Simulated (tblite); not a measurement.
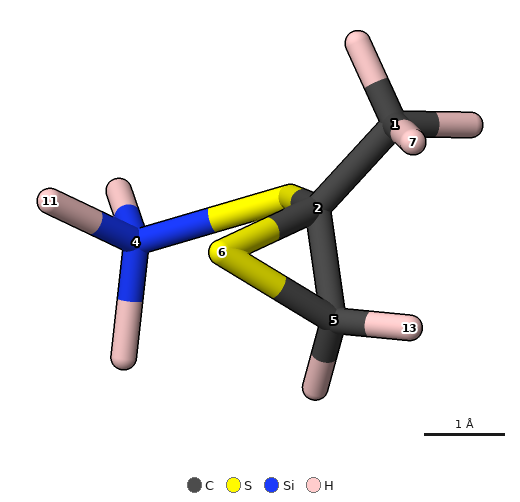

Figure 1. The input geometry (stick view, seen at a tilt; atoms are numbered from 1 in the order of the input). Bond lengths as drawn: C–C 1.51 to 1.52 Å, C–H 1.10 to 1.12 Å, C–S 1.78 to 1.79 Å, H–Si 1.46 to 1.48 Å and S–Si 2.11 Å.

# Geometry relaxation of C₃H₈S₂Si

The run: geometry relaxation of C₃H₈S₂Si. Method and program: GFN2-xTB geometry optimisation, gas phase (tblite 0.8.0).

It belongs to a series of runs on one base structure; here: H on C replaced by SSiH3.

### Input file
```
{"job": {"kind": "relax", "xc": "GFN2-xTB", "basis": "xTB"}, "charge": 0, "multiplicity": 1}
C     -1.856400    -1.014000     0.276000
C     -0.687600    -0.069800     0.063900
S      0.800000    -0.881400    -0.510300
Si     2.629900    -0.055800     0.128900
C     -0.988000     1.244500    -0.616400
S     -0.677600     1.356800     1.137400
H     -2.755500    -0.411500     0.523400
H     -2.063900    -1.597500    -0.644700
H     -1.587000    -1.744000     1.076000
H      3.652900    -1.120000    -0.024200
H      2.658800     0.295200     1.560100
H      3.099000     1.066100    -0.686500
H     -2.015800     1.252700    -1.020500
H     -0.209500     1.678300    -1.285100
```

The first line tells a small driver script what to run in tblite; the rest is the geometry in Å.

Machine: 1 CPU thread, shared host.

Launched with:
```bash
OMP_NUM_THREADS=1 python <driver script> task.json out
```

### What the program printed
```
step      E/eV     max force
  0    -509.33198    1.655
  1    -509.45089    0.819
  2    -509.52796    0.578
  3    -509.55138    0.512
  4    -509.58946    0.310
  5    -509.60410    0.301
  6    -509.61723    0.267
  7    -509.62767    0.309
  8    -509.63982    0.269
  9    -509.65044    0.255
 10    -509.65923    0.200
 11    -509.66698    0.286
 12    -509.67620    0.328
 13    -509.68572    0.290
 14    -509.69305    0.252
 15    -509.69803    0.169
 16    -509.70240    0.156
 17    -509.70741    0.219
 18    -509.71311    0.256
 19    -509.71881    0.220
 20    -509.72358    0.144
 21    -509.72698    0.150
 22    -509.72976    0.158
 23    -509.73309    0.197
 24    -509.73710    0.188
 25    -509.74084    0.140
 26    -509.74336    0.108
 27    -509.74495    0.101
 28    -509.74645    0.104
 29    -509.74852    0.145
 30    -509.75077    0.121
 31    -509.75246    0.093
 32    -509.75364    0.079
 33    -509.75489    0.107
 34    -509.75636    0.126
 35    -509.75776    0.084
 36    -509.75871    0.070
 37    -509.75937    0.070
 38    -509.76016    0.084
 39    -509.76149    0.112
 40    -509.76350    0.145
 41    -509.76589    0.143
 42    -509.76841    0.139
 43    -509.77126    0.144
 44    -509.77449    0.152
 45    -509.77765    0.133
 46    -509.77986    0.119
 47    -509.78122    0.107
 48    -509.78229    0.089
 49    -509.78324    0.083
 50    -509.78377    0.081
 51    -509.78423    0.040
 52    -509.78441    0.027
 53    -509.78455    0.025
 54    -509.78467    0.025
 55    -509.78478    0.021
 56    -509.78485    0.021
 57    -509.78491    0.022
 58    -509.78497    0.022
 59    -509.78502    0.014
 60    -509.78505    0.011
 61    -509.78506    0.008
```

### Trajectory as extended XYZ (Å, eV, eV/Å), 15 of the 62 frames kept, from step=0 to step=61
```
14
Properties=species:S:1:pos:R:3:forces:R:3 step=0 energy=-509.33198
C    -1.8564   -1.0140    0.2760    0.1130  -0.4030  -0.0010
C    -0.6876   -0.0698    0.0639   -0.4160   0.5580  -0.5240
S     0.8000   -0.8814   -0.5103   -0.0070  -1.0910  -0.3200
Si    2.6299   -0.0558    0.1289    1.4320   0.2800   0.7810
C    -0.9880    1.2445   -0.6164   -0.0900  -0.6790  -0.8070
S    -0.6776    1.3568    1.1374    0.0600   0.4120   0.2920
H    -2.7555   -0.4115    0.5234    0.5710  -0.5810   0.0730
H    -2.0639   -1.5975   -0.6447    0.2010   0.3740   0.4640
H    -1.5870   -1.7440    1.0760   -0.4510   0.6420  -0.4870
H     3.6529   -1.1200   -0.0242   -0.5850   0.1480  -0.1100
H     2.6588    0.2952    1.5601   -0.3300  -0.0080  -0.3500
H     3.0990    1.0661   -0.6865   -0.3240   0.0120  -0.0110
H    -2.0158    1.2527   -1.0205    0.5530   0.6580   0.3900
H    -0.2095    1.6783   -1.2851   -0.7250  -0.3200   0.6090
14
Properties=species:S:1:pos:R:3:forces:R:3 step=4 energy=-509.58946
C    -1.8316   -1.0103    0.2647   -0.0710  -0.1690   0.0580
C    -0.6841   -0.0738    0.0244    0.2560  -0.0130   0.0420
S     0.8293   -0.9592   -0.5056    0.1220   0.0560   0.2670
Si    2.6954   -0.0404    0.1617   -0.2840  -0.0680  -0.0260
C    -0.9974    1.1987   -0.6414   -0.0110   0.2190  -0.0480
S    -0.6710    1.3822    1.1263    0.1420  -0.2170  -0.1700
H    -2.7238   -0.4564    0.5401   -0.0460   0.1280   0.0210
H    -2.0452   -1.5807   -0.6325    0.0610  -0.0830  -0.1800
H    -1.6138   -1.7082    1.0623    0.1500  -0.1260   0.1490
H     3.6181   -1.1373   -0.0419   -0.0010  -0.1620  -0.0750
H     2.6168    0.3073    1.5647   -0.1790   0.0810   0.0790
H     3.0622    1.0789   -0.6930   -0.1560   0.1000  -0.0350
H    -2.0091    1.3367   -0.9943   -0.1160   0.2040   0.1000
H    -0.2465    1.6621   -1.2578    0.1330   0.0530  -0.1830
14
Properties=species:S:1:pos:R:3:forces:R:3 step=9 energy=-509.65044
C    -1.8188   -1.0321    0.2652    0.0710   0.1340  -0.0580
C    -0.6729   -0.0791    0.0057   -0.0490  -0.0850  -0.0860
S     0.8467   -0.9920   -0.4434   -0.2210  -0.0870  -0.0930
Si    2.6798   -0.0422    0.1757   -0.0200   0.0530  -0.0120
C    -0.9867    1.2135   -0.6633    0.1050  -0.0920   0.1270
S    -0.6152    1.3501    1.0984    0.1350   0.1720   0.0890
H    -2.7024   -0.4553    0.5431    0.0250  -0.1060  -0.0420
H    -2.0181   -1.5917   -0.6503   -0.0020  -0.0460   0.1520
H    -1.5846   -1.7218    1.0780    0.0460   0.0690  -0.1810
H     3.5828   -1.1644   -0.0646   -0.0880   0.1190   0.0370
H     2.5488    0.3323    1.5732   -0.0300   0.0200  -0.0110
H     2.9925    1.0954   -0.6914   -0.1110  -0.0570   0.0690
H    -2.0159    1.4194   -0.9499    0.1850  -0.0380   0.0590
H    -0.2367    1.6673   -1.2986   -0.0450  -0.0560  -0.0500
14
Properties=species:S:1:pos:R:3:forces:R:3 step=13 energy=-509.68572
C    -1.8034   -1.0276    0.2565   -0.0670  -0.0370   0.0120
C    -0.6690   -0.0836   -0.0137    0.1640   0.0880   0.1600
S     0.8122   -1.0311   -0.4256    0.2110  -0.0900  -0.1780
Si    2.6378   -0.0395    0.1852   -0.2490  -0.0480  -0.0030
C    -0.9463    1.2184   -0.6559    0.0170   0.0910  -0.0380
S    -0.5337    1.3559    1.0969    0.0620  -0.0470  -0.0840
H    -2.6910   -0.4702    0.5336   -0.1430   0.0000   0.0550
H    -2.0022   -1.6166   -0.6347   -0.0370   0.0030  -0.1160
H    -1.5423   -1.7207    1.0509    0.0140   0.0340   0.1020
H     3.5381   -1.1509   -0.0688    0.0350   0.0280   0.0450
H     2.4932    0.3541    1.5736   -0.0150  -0.0140   0.0500
H     2.9128    1.0985   -0.6765   -0.0590   0.0860  -0.0690
H    -1.9734    1.4584   -0.9005   -0.0480  -0.0240   0.0130
H    -0.2333    1.6542   -1.3433    0.1150  -0.0710   0.0520
14
Properties=species:S:1:pos:R:3:forces:R:3 step=17 energy=-509.70741
C    -1.8007   -1.0249    0.2549    0.0410   0.0240   0.0520
C    -0.6499   -0.0820   -0.0050   -0.0940  -0.1310  -0.1480
S     0.8126   -1.0682   -0.4564   -0.1560   0.1010  -0.0690
Si    2.5822   -0.0382    0.1881    0.1290   0.0710  -0.0170
C    -0.9181    1.2260   -0.6543    0.0110  -0.1240   0.0000
S    -0.4696    1.3539    1.0862    0.0550  -0.0590   0.0130
H    -2.7038   -0.4842    0.5361    0.0810  -0.0090   0.0030
H    -1.9977   -1.6215   -0.6391    0.0470   0.1390   0.0500
H    -1.5202   -1.7103    1.0517   -0.0920   0.0020   0.0570
H     3.5159   -1.1279   -0.0583    0.0240   0.0780   0.0530
H     2.4570    0.3607    1.5801   -0.0580  -0.0580  -0.0210
H     2.8495    1.1097   -0.6757   -0.0990  -0.0180   0.0140
H    -1.9517    1.4731   -0.8709    0.0540   0.0020  -0.0300
H    -0.2061    1.6333   -1.3596    0.0570  -0.0200   0.0410
14
Properties=species:S:1:pos:R:3:forces:R:3 step=22 energy=-509.72976
C    -1.7942   -1.0219    0.2696   -0.0310  -0.0200  -0.0120
C    -0.6419   -0.1038   -0.0240    0.0180   0.0510   0.1150
S     0.7943   -1.0801   -0.5152    0.1370  -0.0700  -0.0380
Si    2.5389   -0.0241    0.1863   -0.0020  -0.0140  -0.0030
C    -0.8840    1.2091   -0.6574    0.0070   0.0520   0.0020
S    -0.3874    1.3243    1.0721   -0.0430  -0.0270   0.0350
H    -2.6995   -0.4882    0.5459    0.0430   0.1380   0.0240
H    -1.9844   -1.5962   -0.6349   -0.0680  -0.1260   0.0260
H    -1.5255   -1.7026    1.0743   -0.0290  -0.0390  -0.0270
H     3.5095   -1.0828   -0.0312    0.0550   0.0330  -0.0120
H     2.3958    0.3466    1.5835   -0.0630  -0.0540  -0.0170
H     2.7496    1.1288   -0.6785   -0.0320   0.0530  -0.0060
H    -1.9109    1.4921   -0.8515    0.0150   0.0410  -0.0500
H    -0.1609    1.5985   -1.3612   -0.0060  -0.0190  -0.0390
14
Properties=species:S:1:pos:R:3:forces:R:3 step=26 energy=-509.74336
C    -1.7950   -1.0211    0.2766    0.0220  -0.0060  -0.0080
C    -0.6292   -0.1175   -0.0215   -0.0070  -0.0420  -0.0530
S     0.8066   -1.0899   -0.5544   -0.0600  -0.0650   0.0360
Si    2.5222   -0.0163    0.1786    0.0520   0.0230  -0.0110
C    -0.8621    1.2029   -0.6525    0.0210  -0.0270  -0.0240
S    -0.3601    1.2992    1.0752   -0.0360   0.0460   0.0180
H    -2.6767   -0.4469    0.5583    0.0480  -0.0210  -0.0420
H    -1.9978   -1.6123   -0.6161   -0.1020   0.0310   0.0150
H    -1.5466   -1.7114    1.0801    0.0200   0.0450   0.0320
H     3.5320   -1.0459   -0.0191    0.0050   0.0870  -0.0430
H     2.3398    0.3172    1.5810   -0.0190  -0.0380  -0.0280
H     2.6838    1.1550   -0.6798    0.0140  -0.0170   0.0710
H    -1.8772    1.5151   -0.8609   -0.0430  -0.0320   0.0430
H    -0.1404    1.5715   -1.3676    0.0850   0.0140  -0.0060
14
Properties=species:S:1:pos:R:3:forces:R:3 step=30 energy=-509.75077
C    -1.7931   -1.0213    0.2785   -0.0400   0.0270  -0.0040
C    -0.6225   -0.1295   -0.0304    0.0090   0.0220  -0.0090
S     0.8051   -1.1070   -0.5649    0.0660   0.0100   0.0790
Si    2.5167   -0.0120    0.1714   -0.1080  -0.0540   0.0110
C    -0.8470    1.1948   -0.6571   -0.0020  -0.0080  -0.0190
S    -0.3610    1.2936    1.0771    0.0060  -0.0750  -0.0830
H    -2.6579   -0.4258    0.5564   -0.0650   0.0240   0.0440
H    -2.0340   -1.6140   -0.6032    0.0160   0.0060  -0.0060
H    -1.5530   -1.7037    1.0916    0.0300   0.0360  -0.0110
H     3.5542   -1.0051   -0.0263    0.0590  -0.0120  -0.0750
H     2.3094    0.2894    1.5743   -0.0080  -0.0120   0.0430
H     2.6598    1.1699   -0.6650    0.0140   0.0720  -0.0050
H    -1.8654    1.5105   -0.8588    0.0760  -0.0400  -0.0210
H    -0.1118    1.5599   -1.3657   -0.0550   0.0010   0.0550
14
Properties=species:S:1:pos:R:3:forces:R:3 step=35 energy=-509.75776
C    -1.8025   -1.0127    0.2794    0.0180   0.0020   0.0090
C    -0.6184   -0.1434   -0.0416    0.0200  -0.0290  -0.0170
S     0.8115   -1.1344   -0.5507   -0.0630  -0.0170  -0.0070
Si    2.5013   -0.0111    0.1715    0.0690   0.0450   0.0170
C    -0.8302    1.1813   -0.6667    0.0150  -0.0010   0.0120
S    -0.3495    1.2709    1.0659    0.0240   0.0480   0.0640
H    -2.6570   -0.4032    0.5679    0.0100  -0.0240  -0.0010
H    -2.0588   -1.6130   -0.5927    0.0010   0.0160   0.0060
H    -1.5480   -1.6842    1.0963   -0.0450  -0.0250   0.0090
H     3.5768   -0.9632   -0.0605   -0.0470   0.0340  -0.0370
H     2.2774    0.2602    1.5797    0.0490  -0.0270   0.0150
H     2.6332    1.1954   -0.6420   -0.0360  -0.0250   0.0470
H    -1.8434    1.5015   -0.8662   -0.0480  -0.0010  -0.0620
H    -0.0932    1.5555   -1.3624    0.0330   0.0030  -0.0550
14
Properties=species:S:1:pos:R:3:forces:R:3 step=39 energy=-509.76149
C    -1.8065   -1.0070    0.2834    0.0080  -0.0190   0.0050
C    -0.6134   -0.1519   -0.0462   -0.0230   0.0610   0.0600
S     0.8083   -1.1490   -0.5479    0.0810   0.0410   0.0300
Si    2.4983   -0.0052    0.1753   -0.0940  -0.0480   0.0020
C    -0.8175    1.1749   -0.6706   -0.0170   0.0130  -0.0300
S    -0.3401    1.2656    1.0679   -0.0330   0.0150  -0.1060
H    -2.6554   -0.3917    0.5757    0.0230   0.0100  -0.0140
H    -2.0749   -1.6073   -0.5845    0.0070   0.0040  -0.0140
H    -1.5600   -1.6793    1.1022   -0.0130  -0.0250   0.0030
H     3.5858   -0.9280   -0.0910    0.0080  -0.0360  -0.0380
H     2.2756    0.2309    1.5889    0.0570  -0.0210   0.0380
H     2.6084    1.2107   -0.6185   -0.0470   0.0510   0.0020
H    -1.8332    1.4876   -0.8898    0.0710   0.0000   0.0280
H    -0.0761    1.5492   -1.3671   -0.0270  -0.0450   0.0330
14
Properties=species:S:1:pos:R:3:forces:R:3 step=44 energy=-509.77449
C    -1.8071   -1.0009    0.2949   -0.0420   0.0380  -0.0080
C    -0.6049   -0.1559   -0.0347    0.0180  -0.0990  -0.0450
S     0.8142   -1.1788   -0.5036   -0.1110   0.0030  -0.0230
Si    2.4679    0.0007    0.2005    0.1340   0.0720  -0.0020
C    -0.7872    1.1586   -0.6975    0.0080  -0.1060  -0.0080
S    -0.3093    1.2829    1.0320   -0.0440   0.0550   0.0960
H    -2.6454   -0.3746    0.5882   -0.0440   0.0610   0.0020
H    -2.0882   -1.5883   -0.5783    0.0340   0.0030  -0.0100
H    -1.5874   -1.6865    1.1113    0.0770   0.0280  -0.0340
H     3.5681   -0.8619   -0.2081   -0.0330   0.0350   0.0460
H     2.3193    0.1532    1.6400    0.0600  -0.0320  -0.0620
H     2.4937    1.2625   -0.5361   -0.0400  -0.0330   0.0640
H    -1.7924    1.4759   -0.9355   -0.0870   0.0450   0.0430
H    -0.0420    1.5126   -1.3954    0.0690  -0.0700  -0.0580
14
Properties=species:S:1:pos:R:3:forces:R:3 step=48 energy=-509.78229
C    -1.8173   -0.9908    0.3009    0.0130   0.0090  -0.0140
C    -0.6029   -0.1671   -0.0310   -0.0270   0.0550  -0.0090
S     0.8092   -1.1913   -0.4858    0.0610  -0.0090   0.0280
Si    2.4649    0.0095    0.2093   -0.0430  -0.0330  -0.0210
C    -0.7698    1.1345   -0.7159   -0.0170   0.0780   0.0230
S    -0.3116    1.2955    1.0212   -0.0070  -0.0780  -0.0170
H    -2.6441   -0.3468    0.5941   -0.0030  -0.0260   0.0050
H    -2.1022   -1.5759   -0.5728   -0.0050   0.0130  -0.0030
H    -1.5931   -1.6813    1.1119   -0.0030   0.0370   0.0010
H     3.5665   -0.8086   -0.2668    0.0330  -0.0110   0.0190
H     2.3580    0.0930    1.6557    0.0310  -0.0010  -0.0120
H     2.4255    1.2935   -0.4759   -0.0080   0.0360   0.0120
H    -1.7735    1.4639   -0.9554    0.0120   0.0110  -0.0040
H    -0.0104    1.4714   -1.4116   -0.0360  -0.0810  -0.0080
14
Properties=species:S:1:pos:R:3:forces:R:3 step=52 energy=-509.78441
C    -1.8185   -0.9867    0.3004   -0.0090  -0.0130  -0.0050
C    -0.6046   -0.1654   -0.0322   -0.0060  -0.0120   0.0110
S     0.8113   -1.1956   -0.4771   -0.0220   0.0000  -0.0010
Si    2.4618    0.0101    0.2097    0.0090   0.0060  -0.0070
C    -0.7675    1.1360   -0.7177   -0.0050  -0.0170  -0.0010
S    -0.3107    1.2914    1.0191    0.0160   0.0020   0.0060
H    -2.6457   -0.3445    0.5962   -0.0020  -0.0120  -0.0060
H    -2.1035   -1.5708   -0.5733   -0.0180  -0.0050  -0.0110
H    -1.5934   -1.6756    1.1116   -0.0030   0.0080   0.0120
H     3.5667   -0.7974   -0.2789    0.0200   0.0030   0.0100
H     2.3754    0.0784    1.6581    0.0170   0.0060  -0.0010
H     2.4041    1.3044   -0.4567    0.0050   0.0040   0.0100
H    -1.7696    1.4660   -0.9605    0.0080   0.0250  -0.0040
H    -0.0064    1.4491   -1.4207   -0.0110   0.0060  -0.0130
14
Properties=species:S:1:pos:R:3:forces:R:3 step=57 energy=-509.78491
C    -1.8214   -0.9889    0.2993   -0.0060   0.0050   0.0040
C    -0.6080   -0.1657   -0.0311   -0.0050   0.0040  -0.0030
S     0.8088   -1.1945   -0.4747    0.0190   0.0010   0.0000
Si    2.4654    0.0094    0.2081   -0.0040   0.0000   0.0010
C    -0.7699    1.1352   -0.7177    0.0010   0.0080  -0.0050
S    -0.3109    1.2914    1.0196    0.0020  -0.0070  -0.0210
H    -2.6490   -0.3474    0.5942   -0.0130   0.0010  -0.0010
H    -2.1072   -1.5718   -0.5755    0.0020  -0.0090   0.0140
H    -1.5949   -1.6742    1.1133   -0.0130  -0.0100  -0.0070
H     3.5725   -0.7981   -0.2768    0.0020   0.0050  -0.0010
H     2.3874    0.0791    1.6572    0.0050   0.0020  -0.0010
H     2.4074    1.3068   -0.4525    0.0040  -0.0050   0.0020
H    -1.7699    1.4716   -0.9612    0.0020   0.0020   0.0150
H    -0.0110    1.4464   -1.4243    0.0040   0.0020   0.0040
14
Properties=species:S:1:pos:R:3:forces:R:3 step=61 energy=-509.78506
C    -1.8233   -0.9890    0.2998    0.0010   0.0000  -0.0040
C    -0.6094   -0.1663   -0.0321    0.0010  -0.0010   0.0010
S     0.8098   -1.1948   -0.4744   -0.0040   0.0040   0.0000
Si    2.4661    0.0095    0.2082    0.0000   0.0020   0.0030
C    -0.7695    1.1353   -0.7189    0.0000  -0.0030  -0.0010
S    -0.3086    1.2907    1.0171    0.0020  -0.0030   0.0060
H    -2.6522   -0.3481    0.5934    0.0030   0.0000  -0.0020
H    -2.1087   -1.5739   -0.5735    0.0000  -0.0040  -0.0010
H    -1.5982   -1.6755    1.1132   -0.0050   0.0060   0.0000
H     3.5746   -0.7960   -0.2768   -0.0020   0.0020  -0.0030
H     2.3909    0.0794    1.6572    0.0010   0.0000   0.0040
H     2.4077    1.3074   -0.4507    0.0030  -0.0010  -0.0040
H    -1.7692    1.4745   -0.9590   -0.0030   0.0000   0.0030
H    -0.0107    1.4462   -1.4256    0.0020  -0.0030  -0.0020
```

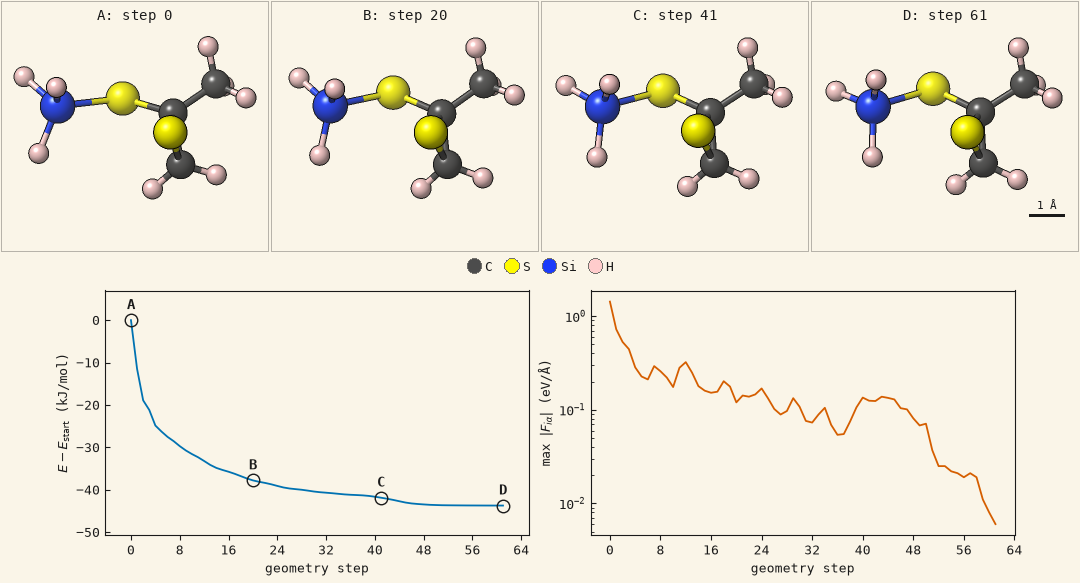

Figure 2. Frames of the relaxation (ball-and-stick view, seen at a tilt) above the curves, on which the letters mark them (steps are counted from 0).

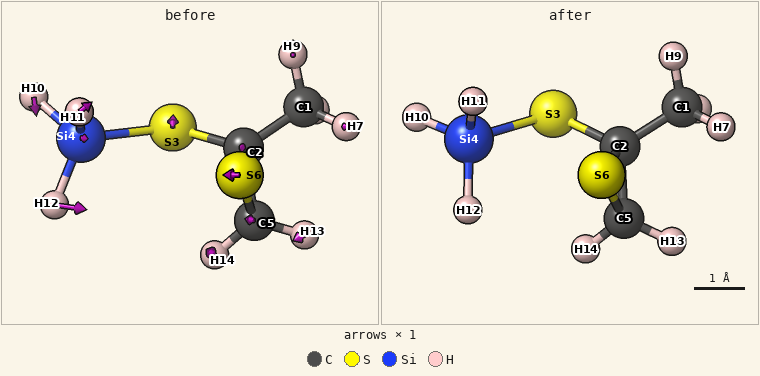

Figure 3. Before (left) and after (right) the relaxation, at one scale (ball-and-stick view, seen at a tilt). The pink arrows give the displacements, at true length. H12 moves most after the best rigid fit: 0.77 Å. Largest moves by element: H 0.77 Å, S 0.40 Å, C 0.26 Å, Si 0.19 Å. Among the contacts that change: S3–Si4 2.107 → 2.159 Å, C2–S6 1.785 → 1.820 Å, C5–H14 1.114 → 1.083 Å, Si4–H10 1.484 → 1.454 Å. Among the angles that change: C2–S3–Si4 116.6° → 102.0°, H10–Si4–H11 104.9° → 113.5°, C2–C5–H13 110.9° → 118.6°. Over 61 geometry steps the energy falls by 43.7 kJ/mol. Largest force component: 1.4 eV/Å at the start, 0.006 eV/Å at the end. (Atoms are counted from 1 in the order of the input.)

### Results in brief

```csv
quantity,value
outcome,converged
total energy,−509.7851 eV
wall time,0.71 s
peak memory,0.18 GiB
```

Hardware used: one thread of Arm Neoverse N1. The machine was shared with other jobs.
